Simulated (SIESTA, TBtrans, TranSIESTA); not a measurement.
# 1 layer of NaF(001) between Mo(100) leads: electron transport, first of a series, part 2 of 5

How does the conductance change along a series of junctions, the first being 1 layer of NaF(001) between Mo(100) leads? The current runs along the third cell vector; the first and last atoms are layers of the leads.

SIESTA 5.4.2, TranSIESTA 5.4.2 and TBtrans 5.4.2; LDA, numerical atomic orbitals (SZP), PseudoDojo norm-conserving files converted to PSML; Green functions with half-infinite leads (the session's first sound run).

So far. Step 2 (Bulk run of the lead): SIESTA lists orbital radii in bohr. The longest on the lead's atoms, 7.67 bohr, is 4.06 Å, so two such orbitals overlap up to 8.12 Å; the nearest atoms of layers two apart are 8.21 Å apart. The projectors of the pseudopotentials let the Hamiltonian reach a little farther than the overlap.

## 3. Self-consistent junction, 0 V, 15 atoms, case layers 1

This step: LDA, numerical atomic orbitals (SZP), PseudoDojo norm-conserving files converted to PSML; open system by non-equilibrium Green functions (TranSIESTA 5.4.2).

The scattering region is made self-consistent with the leads attached; the density comes from a contour in the complex plane, and the charge is free to flow in or out.

DEV.fdf

```
SystemLabel DEV
NumberOfAtoms 15
NumberOfSpecies 3
%block ChemicalSpeciesLabel
  1 42 Mo
  2 9 F
  3 11 Na
%endblock ChemicalSpeciesLabel
LatticeConstant 1.0 Ang
%block LatticeVectors
  3.160000 0.000000 0.000000
  0.000000 3.160000 0.000000
  0.000000 0.000000 23.960000
%endblock LatticeVectors
AtomicCoordinatesFormat Ang
%block AtomicCoordinatesAndAtomicSpecies
  0.000000 0.000000 0.790000 1
  1.580000 1.580000 2.370000 1
  0.000000 0.000000 3.950000 1
  1.580000 1.580000 5.530000 1
  0.000000 0.000000 7.110000 1
  1.580000 1.580000 8.690000 1
  1.580000 1.580000 11.190000 2
  0.000000 0.000000 11.190000 3
  1.580000 1.580000 13.690000 1
  0.000000 0.000000 15.270000 1
  1.580000 1.580000 16.850000 1
  0.000000 0.000000 18.430000 1
  1.580000 1.580000 20.010000 1
  0.000000 0.000000 21.590000 1
  1.580000 1.580000 23.170000 1
%endblock AtomicCoordinatesAndAtomicSpecies
XC.Functional LDA
XC.Authors PW92
PAO.BasisSize SZP
PAO.EnergyShift 0.01 Ry
PAO.SplitNorm 0.15
Mesh.Cutoff 300 Ry
ElectronicTemperature 300 K
Spin non-polarized
MaxSCFIterations 200
SCF.MustConverge true
SCF.DM.Tolerance 0.002
SCF.H.Tolerance 0.03 eV
TS.SCF.DM.Tolerance 0.0001
TS.SCF.H.Tolerance 2.205e-04 Ry
SCF.Mixer.Method Pulay
SCF.Mixer.Weight 0.05
SCF.Mixer.History 10
WriteMullikenPop 1
%block kgrid.MonkhorstPack
  8 0 0 0.0
  0 8 0 0.0
  0 0 2 0.0
%endblock kgrid.MonkhorstPack
%block TS.Elecs
  Left
  Right
%endblock TS.Elecs
%block TS.Elec.Left
  HS ELEC.TSHS
  DM-init bulk
  chemical-potential Left
  semi-inf-direction -A3
  electrode-position 1
  bulk true
  Eta 0.0001 eV
  Out-of-core true
  tbt.Out-of-core false
%endblock TS.Elec.Left
%block TS.Elec.Right
  HS ELEC.TSHS
  DM-init bulk
  chemical-potential Right
  semi-inf-direction +A3
  electrode-position end -1
  bulk true
  Eta 0.0001 eV
  Out-of-core true
  tbt.Out-of-core false
%endblock TS.Elec.Right
%block TS.ChemPots
  Left
  Right
%endblock TS.ChemPots
%block TS.ChemPot.Left
  mu V/2
  contour.eq
    begin
      C-Left
      T-Left
    end
%endblock TS.ChemPot.Left
%block TS.Contour.C-Left
  part circle
  from -80.0 eV + V/2 to -10 kT + V/2
  points 40
  method g-legendre
%endblock TS.Contour.C-Left
%block TS.Contour.T-Left
  part tail
  from prev to inf
  points 10
  method g-fermi
%endblock TS.Contour.T-Left
%block TS.ChemPot.Right
  mu -V/2
  contour.eq
    begin
      C-Right
      T-Right
    end
%endblock TS.ChemPot.Right
%block TS.Contour.C-Right
  part circle
  from -80.0 eV - V/2 to -10 kT - V/2
  points 40
  method g-legendre
%endblock TS.Contour.C-Right
%block TS.Contour.T-Right
  part tail
  from prev to inf
  points 10
  method g-fermi
%endblock TS.Contour.T-Right
TS.Elecs.Neglect.Principal true
TS.Contours.Eq.Pole 2.5 eV
%block TS.Contours.nEq
  neq
%endblock TS.Contours.nEq
%block TS.Contour.nEq.neq
  part line
  from -|V|/2 - 5 kT to |V|/2 + 5 kT
  delta 0.02 eV
  method mid-rule
%endblock TS.Contour.nEq.neq
Diag.ParallelOverK true
SaveElectrostaticPotential true
DM.UseSaveDM true
SolutionMethod transiesta
TS.Voltage 0 eV
TS.SCF.dQ.Converge false
TS.Contours.nEq.Eta 0.005 eV
```

Command:

```bash
$ OMP_NUM_THREADS=1 mpirun -n 4 siesta DEV.fdf > s0.scf0.out
```

What it wrote:

```text
[set-up: chosen lines alone; mixer, timer, moment and ruler lines and repeats of a warning are left out throughout]
                           *  WELCOME TO SIESTA  *
reinit: Reading from file DEV.fdf
reinit: System Label: DEV
Semicore shell(s) with  8 electrons included in the valence for Mo
Semicore shell(s) with  8 electrons included in the valence for Na
# WARNING: This information might be incomplete!
siesta: System type = bulk
initatomlists: Number of atoms, orbitals, and projectors:     15   186   255
redata: Spin configuration                          = none
redata: Mesh Cutoff                                 =   300.0000 Ry
redata: Max. number of SCF Iter                     =      200
Total number of electrons:   198.000000
siesta: k-grid: Number of k-points = 77
Electrode: Left has very few k-points in the semi-infinite direction, at least 20 is recommended.
ts: Voltage                                         =    0.0000 Volts
ts: Electronic temperature                          =  300.000000 K
ts: Solution method                                 =    BTD
ts:           >> Electrodes <<
ts: >> Left
ts:   Semi-infinite direction for electrode         = negative wrt. E3
ts:   Chemical shift                                =    0.000000 eV
ts:   Electronic temperature                        =  300.000000 K
ts:   Bulk H, S in electrode region                 =    T
ts: >> Right
ts:   Semi-infinite direction for electrode         = positive wrt. E3
ts:   Chemical shift                                =    0.000000 eV
ts:   Electronic temperature                        =  300.000000 K
ts:   Bulk H, S in electrode region                 =    T
ts:            >> Residual contour <<
ts:    Number of poles                              =   16
ts:          >> Equilibrium contour <<
 Left principal cell is perfect!
 Right principal cell is perfect!
Attempting to read DM, EDM from TSDE file... Failed...
Attempting to read DM from file... Failed...
transiesta: Initialization run using siesta
InitMesh: MESH = 36 x 36 x 250 = 324000
InitMesh: Mesh cutoff (required, used) =   300.000   300.890 Ry
[...]
iscf     Eharris(eV)        E_KS(eV)     FreeEng(eV)     dDmax    Ef(eV) dHmax(eV)
   scf:    1   -26667.748481   -26762.170499   -26762.189686  0.618317 -2.304234 56.020414
   scf:    2   -25536.841191   -26409.413777   -26409.433577  0.398240 -1.133735238.998674
   scf:    3   -26789.271601   -26778.772374   -26778.787634  0.334959 -2.205510  9.015452
   scf:    4   -26782.902318   -26780.977457   -26780.991352  0.051220 -2.335164  5.690759
   scf:    5   -26784.826953   -26783.914025   -26783.931228  0.117949 -2.720750 16.511709
   scf:    6   -26787.718923   -26786.261905   -26786.280509  0.072196 -3.318839 11.846354
   scf:    7   -26787.162513   -26786.803981   -26786.821984  0.015796 -3.381321  9.270374
   scf:    8   -26778.806599   -26785.314039   -26785.332808  0.065941 -3.664529 17.496111
   scf:    9   -26786.318869   -26787.818045   -26787.839925  0.069734 -3.817623  4.543082
   scf:   10   -26787.956125   -26787.893655   -26787.915894  0.006718 -3.830609  3.821216
   scf:   11   -26788.025806   -26787.995394   -26788.017630  0.009278 -3.827165  1.085351
   scf:   12   -26787.999646   -26787.997900   -26788.020142  0.001766 -3.829438  0.731255
   scf:   13   -26787.914266   -26787.975618   -26787.997869  0.007549 -3.836295  1.752652
   scf:   14   -26787.995036   -26788.000688   -26788.023040  0.007432 -3.840904  0.321668
   scf:   15   -26787.996364   -26788.000145   -26788.022514  0.000953 -3.845513  0.429250
   scf:   16   -26788.001477   -26788.001305   -26788.023666  0.000716 -3.843711  0.032683
   scf:   17   -26788.001329   -26788.001320   -26788.023683  0.000204 -3.844187  0.016329
SCF Convergence by DM+H criterion
max |DM_out - DM_in|         :     0.0002038645
max |H_out - H_in|      (eV) :     0.0163290457
SCF cycle converged after 17 iterations
[...]
*  WELCOME TO TRANSIESTA  *
[...]
transiesta: Initializing bulk DM in electrodes.
[...]
transiesta: Charge distribution, target =    198.00000
Total charge                  [Q]  :    198.01483
Device                        [D]  :     84.86568
Left                          [E1] :    54.83851
Left                 / device [C1] :     1.15747
Right                         [E2] :    54.83851
Right                / device [C2] :     1.15317
Other                         [O]  :      1.16149
Excess charge                [dQ]  :  1.48307E-02
ts-q:         D        E1        C1        E2        C2         dQ
ts-q:    84.948    54.839     0.802    54.839     0.733 -0.678E+00
[...]
iscf     Eharris(eV)        E_KS(eV)     FreeEng(eV)     dDmax    Ef(eV) dHmax(eV)
ts-scf:    1   -33402.682904   -33422.134326   -33422.134326  0.081099 -3.844187  7.357295
ts-q:    85.845    54.839     1.668    54.839     1.681  0.203E+01
ts-scf:    2   -33461.870805   -33465.083113   -33465.083113  0.165605 -3.844187 22.221492
ts-q:    84.761    54.839     1.395    54.839     1.365  0.360E+00
ts-scf:    3   -33423.832429   -33447.720146   -33447.720146  0.114684 -3.844187  7.375687
[... further lines left out ...]
ts-q:    84.862    54.839     1.159    54.839     1.155  0.143E-01
ts-scf:    9   -33438.306033   -33438.544379   -33438.544379  0.005748 -3.844187  0.192123
ts-q:    84.855    54.839     1.132    54.839     1.129 -0.453E-01
ts-scf:   10   -33435.916869   -33437.243953   -33437.243953  0.003242 -3.844187  0.505116
ts-q:    84.860    54.839     1.159    54.839     1.152  0.965E-02
ts-scf:   11   -33439.353427   -33438.301187   -33438.301187  0.003315 -3.844187  0.128363
ts-q:    84.860    54.839     1.149    54.839     1.143 -0.971E-02
ts-scf:   12   -33437.280707   -33437.792545   -33437.792545  0.001876 -3.844187  0.143981
ts-q:    84.860    54.839     1.151    54.839     1.146 -0.457E-02
ts-scf:   13   -33438.029736   -33437.910980   -33437.910980  0.000512 -3.844187  0.052901
ts-q:    84.859    54.839     1.156    54.839     1.150  0.361E-02
ts-scf:   14   -33438.406213   -33438.158471   -33438.158471  0.000668 -3.844187  0.042063
ts-q:    84.859    54.839     1.155    54.839     1.151  0.336E-02
ts-scf:   15   -33438.133641   -33438.146079   -33438.146079  0.000121 -3.844187  0.072600
ts-q:    84.859    54.839     1.154    54.839     1.148 -0.601E-03
ts-scf:   16   -33437.960283   -33438.053357   -33438.053357  0.000295 -3.844187  0.013236
ts-q:    84.859    54.839     1.154    54.839     1.148 -0.249E-03
ts-scf:   17   -33438.054429   -33438.053881   -33438.053881  0.000063 -3.844187  0.003636
ts-q:    84.859    54.839     1.154    54.839     1.148  0.656E-04
ts-scf:   18   -33438.064383   -33438.059121   -33438.059121  0.000136 -3.844187  0.001099
ts-q:    84.859    54.839     1.154    54.839     1.148 -0.844E-04
ts-scf:   19   -33438.063706   -33438.061419   -33438.061419  0.000113 -3.844187  0.002849
ts-q:    84.859    54.839     1.154    54.839     1.148 -0.702E-05
ts-scf:   20   -33438.067172   -33438.064292   -33438.064292  0.000050 -3.844187  0.001983
SCF Convergence by DM+H criterion
max |DM_out - DM_in|         :     0.0000497725
max |H_out - H_in|      (eV) :     0.0019833745
     Q(TS) - Q(dev)          :    -0.0000070176
SCF cycle converged after 20 iterations
[...]
siesta: E_KS(eV) =           -26787.5536
[...]
Max    1.414545    constrained
[...]
Max    1.414545    constrained
[...]
transiesta: Charge distribution, target =    198.00000
Total charge                  [Q]  :    197.99999
Device                        [D]  :     84.85917
Left                          [E1] :    54.83851
Left                 / device [C1] :     1.15388
Right                         [E2] :    54.83851
Right                / device [C2] :     1.14843
Other                         [O]  :      1.16149
Excess charge                [dQ]  : -7.01755E-06
[...]
siesta: Final energy (eV):
siesta:  Band Struct. =   -5634.136049
siesta:       Kinetic =    9029.253084
siesta:       Hartree =    6197.953127
siesta:         Edftu =       0.000000
siesta:       Eso     =       0.000000
siesta:    Ext. field =       0.000000
siesta:         Exch. =   -3553.019999
siesta:         Corr. =    -392.447905
siesta:     Bulk bias =       0.000000
siesta:   Exch.-corr. =   -3945.467903
siesta:  Ion-electron =  -22892.704150
siesta:       Ion-ion =  -15176.587768
siesta:       Ekinion =       0.000000
siesta: D3 dispersion =       0.000000
siesta:         Total =  -26787.553611
ts:         E-dN  =       0.000000
ts:     Band Stru =   -2397.105995
ts:       Kinetic =    4229.736569
ts:      Ion-elec =  -24743.698317
ts:         Total =  -33438.064292
siesta:         Fermi =      -3.844187
siesta: Atomic forces (eV/Ang):
siesta:      1   -0.000000   -0.000000   -0.019760
siesta:      2    0.000000    0.000000   -0.000544
siesta:      3    0.000000    0.000000    0.227969
siesta:      4   -0.000000    0.000000   -0.497440
siesta:      5   -0.000000   -0.000000    1.297627
siesta:      6   -0.000000   -0.000000   -1.064090
siesta:      7    0.000000    0.000000   -0.007504
siesta:      8    0.000000    0.000000   -0.001004
siesta:      9   -0.000000   -0.000000    1.414545
siesta:     10    0.000000   -0.000000   -1.292100
siesta:     11   -0.000000   -0.000000   -0.281257
siesta:     12   -0.000000   -0.000000    0.229705
siesta:     13    0.000000    0.000000    0.018415
siesta:     14   -0.000000    0.000000   -0.032070
siesta:     15   -0.000000   -0.000000    0.015612
siesta: ----------------------------------------
siesta:    Tot   -0.000000   -0.000000    0.008105
[...]
WARNING: BASIS_ENTHALPY and BASIS_HARRIS_ENTHALPY files are deprecated. They will be removed in future releases.
[...]
Mulliken Atomic Populations:
Atom #   charge [q] valence [e]  Species
     1     0.000012   13.999988  Mo
     2     0.000756   13.999244  Mo
     3    -0.000952   14.000952  Mo
     4     0.003988   13.996012  Mo
     5     0.028422   13.971578  Mo
     6    -0.104188   14.104188  Mo
     7    -0.261680    7.261680  F
     8     0.407326    8.592674  Na
     9    -0.103988   14.103988  Mo
    10     0.012576   13.987424  Mo
    11     0.011203   13.988797  Mo
    12     0.006231   13.993769  Mo
    13     0.000395   13.999605  Mo
    14    -0.000082   14.000082  Mo
    15    -0.000013   14.000013  Mo
--------------------
 Total     0.000007
[...]
Job completed
Job completed
```

The job ended after 84 s (4 MPI ranks of Arm Neoverse V1, shared host; peak memory 0.95 GiB).

Numbers from this step:

- orbitals: 186
- excess charge of the open region: -7.02e-6 e

The potential energy less E_F, planar mean oscillates, so the rows of the table below give means over windows of 1.63 Å about each position, cut where the curve ends. Its maxima inside the range that stand out by 2 % of the span (Å: eV): 1.5: -7.75, 3.2: -7.65, 4.7: -7.74, 6.3: -7.71, 7.9: -7.26, 10.1: 0.918, 12.3: 0.916, 14.5: -7.12, 16.1: -7.73, 17.6: -7.64, 19.3: -7.74, 20.8: -7.64, 22.4: -7.75. Its minima: 0.8: -27.7, 2.4: -27.7, 3.9: -27.7, 5.6: -27.7, 7.1: -27.7, 8.7: -26.8, 11.2: -14.2, 13.7: -27.0, 15.2: -27.5, 16.9: -27.8, 18.4: -27.7, 20.0: -27.7, 21.6: -27.7, 23.2: -27.7.

Electrostatic, planar mean. Table of potential energy less E_F, planar mean by z; means over each step:

```tsv
z (Å)	potential energy less E_F, planar mean (eV)
0.81	-16.6
2.44	-16.6
4.07	-16.6
5.71	-16.6
7.33	-16.4
8.96	-13.9
10.59	-4.53
12.22	-1.59
13.85	-15.6
15.48	-16.5
17.11	-16.7
18.75	-16.7
20.38	-16.8
22.00	-16.8
23.64	-20.1
```

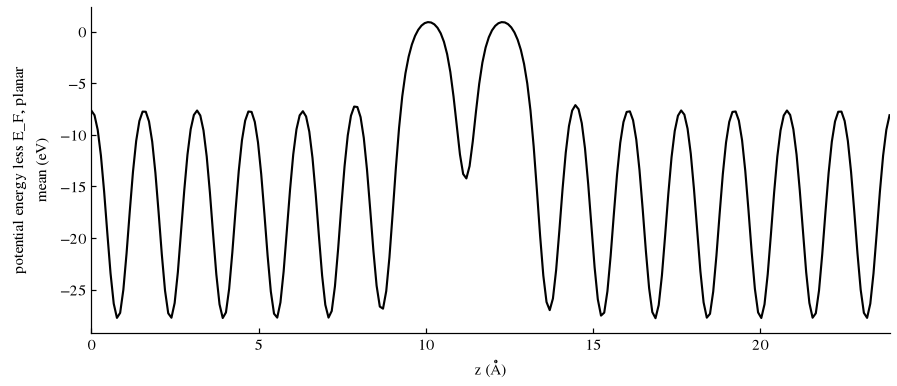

Potential energy less E_F, planar mean, plotted against z.

The open region is not held to a fixed charge; it ends 7.0e-6 electron under neutrality, which is small. The largest force on an atom between the electrode layers and over 3 Å from them is 1.4 eV/Å, so this geometry lies well off its minimum at this level.

## 4. T(E) at 0 V, 15 atoms, case layers 1

This step: LDA, numerical atomic orbitals (SZP), PseudoDojo norm-conserving files converted to PSML; open system by non-equilibrium Green functions (TBtrans 5.4.2).

T(E) comes from the Green function of the saved Hamiltonian with both leads attached, energy by energy.

TBT.fdf

```
TS.Voltage 0 eV
%block TBT.k
  16 0 0 0.0
  0 16 0 0.0
  0 0 1 0.0
%endblock TBT.k
%block TBT.Contour.line
  from -1.02 eV to 1.02 eV
  delta 0.04 eV
  method mid-rule
%endblock TBT.Contour.line
TBT.T.Bulk true
TBT.DOS.Gf true
TBT.T.Eig 0
TBT.Elecs.Eta 0.0001 eV
%include DEV.fdf
```

Command:

```bash
$ OMP_NUM_THREADS=1 mpirun -n 4 tbtrans TBT.fdf > s0.tbt0.out
```

What it wrote:

```text
[set-up: chosen lines alone; mixer, timer, moment and ruler lines and repeats of a warning are left out throughout]
                           *  WELCOME TO TBtrans  *
reinit: Reading from file TBT.fdf
reinit: System Label: DEV
tbt: Number of transport k-points = 130
tbt: Electronic temperature (reference)             =  300.0000 K
tbt: No applied bias
tbt:           >> Electrodes <<
tbt: >> Left
tbt:   Chemical shift                               =    0.000000 eV
tbt:   Electronic temperature                       =  300.000000 K
tbt:   Electrode self-energy imaginary Eta          =  0.1000E-03 eV
tbt: >> Right
tbt:   Chemical shift                               =    0.000000 eV
tbt:   Electronic temperature                       =  300.000000 K
tbt:   Electrode self-energy imaginary Eta          =  0.1000E-03 eV
ts:              >> TBtrans contour <<
 Left principal cell is perfect!
 Right principal cell is perfect!
Region (7): [A]-device
  [ 5 -- 11 ]
  [ 1 -- 4 ]
  [ 5 -- 8 ]
  [ 12 -- 15 ]
  [ 8 -- 11 ]
Region (3): [TRI] device region
tbt: [memory] sum of electrode and sparse: 4.346 MB
tbt: Estimated file size of DEV.TBT.nc: 4.789 MB
[...]
Currents (ensure entire Fermi function window):
Left -> Right, V [V] / I [A]:  0.00000     V /  0.00000     A
Left -> Right, V [V] / P [W]:  0.00000     V /  0.00000     W
```

Run time: 31 s. Hardware: 4 MPI ranks; peak memory 0.17 GiB.

This step gave:

- transmission at the Fermi level: 0.08979
- open channels of the lead: 1.695
- conductance: 0.08792 G₀
- conductance per area: 6.82e13 S/m²

One spin. Table of transmission by energy, zero at the Fermi level:

```tsv
energy (eV)	transmission
-1.000	0.0441
-0.880	0.0524
-0.760	0.0667
-0.640	0.101
-0.520	0.128
-0.480	0.132
-0.400	0.109
-0.280	0.0901
-0.160	0.0941
-0.040	0.0911
0.000	0.0898
0.040	0.0862
0.160	0.0803
0.280	0.127
0.400	0.149
0.520	0.146
0.600	0.175
0.640	0.153
0.760	0.166
0.880	0.202
1.000	0.179
```

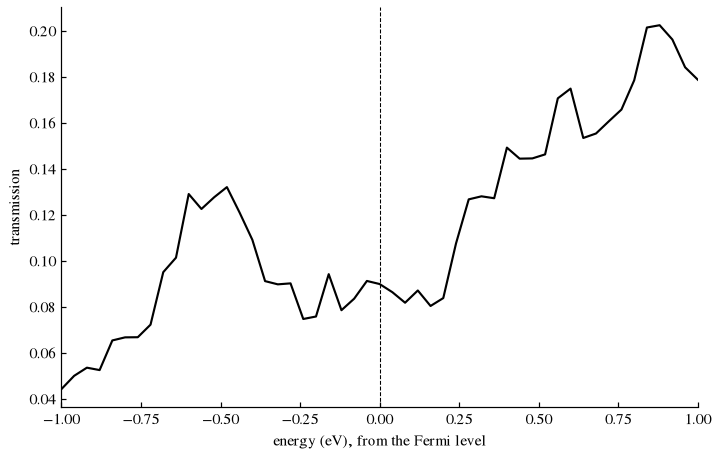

Transmission against energy.

At the mean Fermi level; k in fractions of b1, b2. Transmission by k, the first 40 of 130 rows:

```tsv
k1	k2	weight	t
-0.4375	0	0.007812	0.1692
-0.375	0	0.007812	0.1169
-0.3125	0	0.007812	0.006437
-0.25	0	0.007812	0.003817
-0.1875	0	0.007812	0.005127
-0.125	0	0.007812	0.7891
-0.0625	0	0.007812	0.2316
0	0	0.003906	0.01911
0.5	0	0.003906	0.1883
-0.4375	0.0625	0.007812	0.129
-0.375	0.0625	0.007812	0.08613
-0.3125	0.0625	0.007812	0.008493
-0.25	0.0625	0.007812	0.005431
-0.1875	0.0625	0.007812	0.01087
-0.125	0.0625	0.007812	0.4191
-0.0625	0.0625	0.007812	0.2281
0	0.0625	0.007812	0.2316
0.0625	0.0625	0.007812	0.2281
0.125	0.0625	0.007812	0.4191
0.1875	0.0625	0.007812	0.01087
0.25	0.0625	0.007812	0.005431
0.3125	0.0625	0.007812	0.008493
0.375	0.0625	0.007812	0.08613
0.4375	0.0625	0.007812	0.129
0.5	0.0625	0.007812	0.1611
-0.4375	0.125	0.007812	0.6914
-0.375	0.125	0.007812	0.1073
-0.3125	0.125	0.007812	4.43e-8
-0.25	0.125	0.007812	0.00592
-0.1875	0.125	0.007812	0.02715
-0.125	0.125	0.007812	0.1003
-0.0625	0.125	0.007812	0.4191
0	0.125	0.007812	0.7891
0.0625	0.125	0.007812	0.4191
0.125	0.125	0.007812	0.1003
0.1875	0.125	0.007812	0.02715
0.25	0.125	0.007812	0.00592
0.3125	0.125	0.007812	4.43e-8
0.375	0.125	0.007812	0.1073
0.4375	0.125	0.007812	0.6914
```

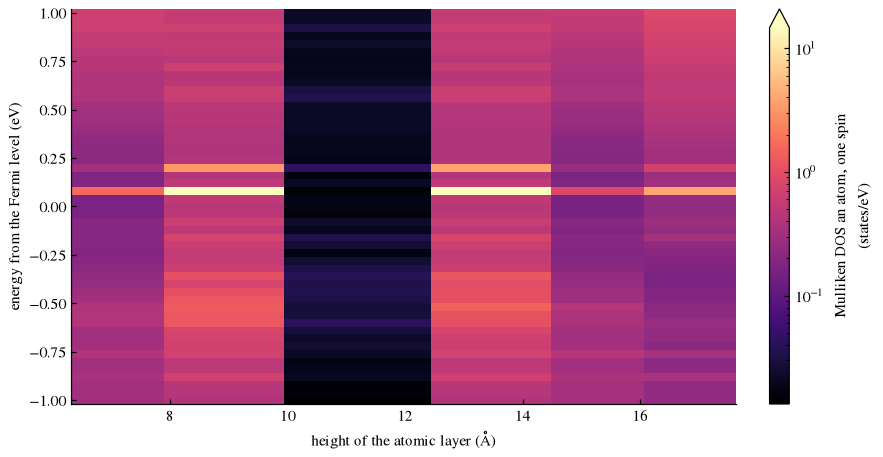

Mulliken DOS an atom, one spin over height of the atomic layer and energy from the Fermi level.

One spin. The open channels of the lead by energy, zero at the Fermi level:

```tsv
energy (eV)	open channels of the lead
-1.000	1.84
-0.880	1.73
-0.760	1.76
-0.640	1.69
-0.520	1.62
-0.400	1.57
-0.280	1.57
-0.160	1.66
-0.040	1.68
0.000	1.69
0.040	1.73
0.160	1.71
0.280	1.96
0.400	2.33
0.520	2.41
0.640	2.43
0.760	2.59
0.880	2.91
1.000	2.99
```

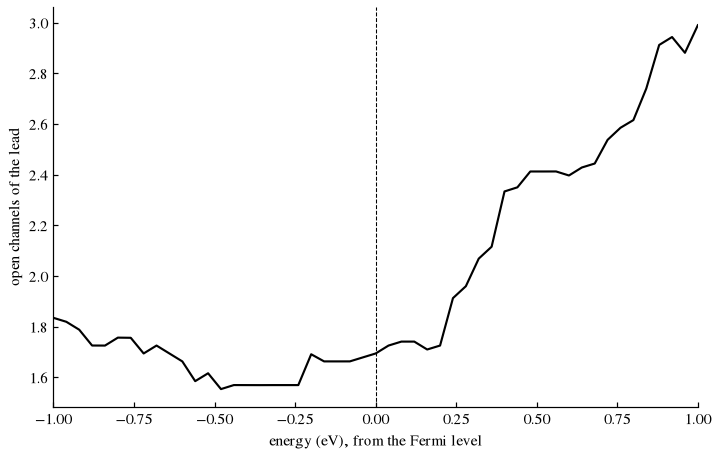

Open channels of the lead, plotted against energy.

The conductance is 0.0879 G0. By hand: With G0 = 2e²/h = 77.48 µS, G = 0.0879 × 77.48 µS = 6.81 µS, a resistance of 147 kΩ a cell. Per area that is a resistance of 0.0147 Ω µm², or 13.9 fΩ m² once the contact resistance of the lead's 1.700 channels (thermal mean) is taken off.

(Continued in part 3 of 5.)

[Logs are printed without paths, hosts, clocks, repeated set-up lines and the standing remarks that a program may print on its own settings, such as how far it seeks lower states.]

[Hosts, paths, dates, database ids (printed as entryN), source tags and the programs' standing remarks are cut or masked in the printed files.]

[The hand estimate by Mott's formula is printed only where it lies within 25 % of the full integral.]
